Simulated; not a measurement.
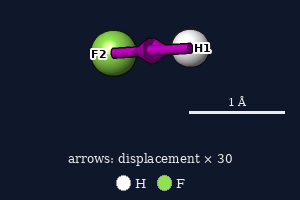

A relaxation of HF. The starting structure is drawn; purple arrows show the displacements, magnified 30 times. The two geometries are superimposed by the best rigid fit.

Style: ball-and-stick. Shown at a tilt.

It is one of the separated reactants of a reaction.

Method: RKS PBE0-D4/def2-TZVP. Set-up: force threshold 0.005 eV/Å; at most 200 steps.

Question: Describe the change and its energy.

Answer: The largest moves after the best rigid fit, 0.025 Å, are those of H1 and F2. By element the largest moves are H 0.025 Å, F 0.025 Å. Among the contacts that change: H1–F2 0.970 → 0.920 Å. After 4 geometry steps the energy has fallen by 0.067 eV. The largest force component goes from 1.8 to 0.003 eV/Å. The run took of the order of 1.6 core-seconds on a shared host.
